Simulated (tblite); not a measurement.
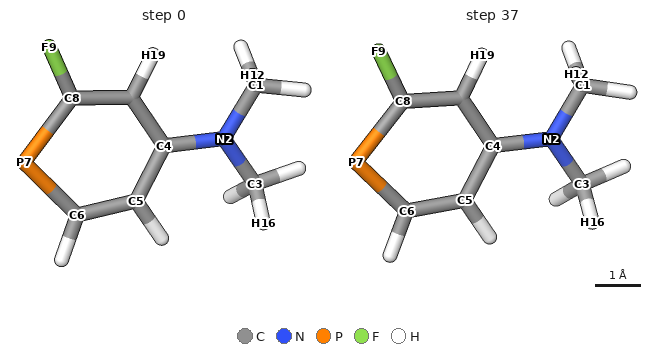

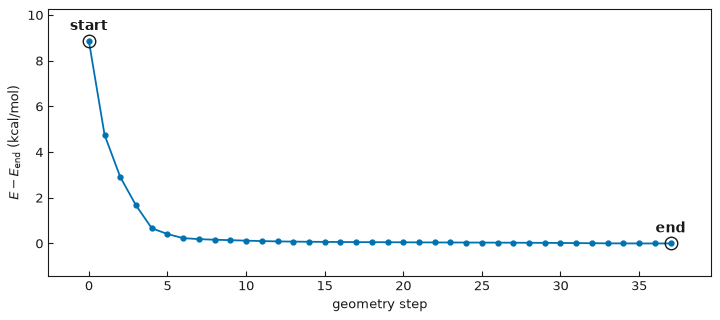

First and last geometry of a relaxation of C₇H₉FNP, with the history of the run. A stick model, seen at a tilt.

All numbers below come from GFN2-xTB geometry optimisation, gas phase in tblite 0.8.0. 

Read the history and describe the run.

Answer. It converged. The atom that moves furthest after the best rigid fit is an H atom (0.12 Å). By element the largest moves are H 0.12 Å, C 0.10 Å, F 0.10 Å, P 0.08 Å, N 0.03 Å. Some distances before and after: C–P 1.827 → 1.736 Å, C–N 1.403 → 1.367 Å, C–C 1.405 → 1.372 Å, C–C 1.424 → 1.403 Å. Among the angles between lasting bonds that change: P–C–C 124.7° → 128.9°, C–C–P 124.0° → 127.9°, C–C–C 127.8° → 124.5°. Over 37 geometry steps the energy falls by 8.86 kcal/mol.

The GFN2-xTB geometry optimisation behind this (19 atoms in its input) took 0.24 s of wall time on one thread of Arm Neoverse V2, with a peak memory of 0.18 GiB. The host was shared, so the time is rough.
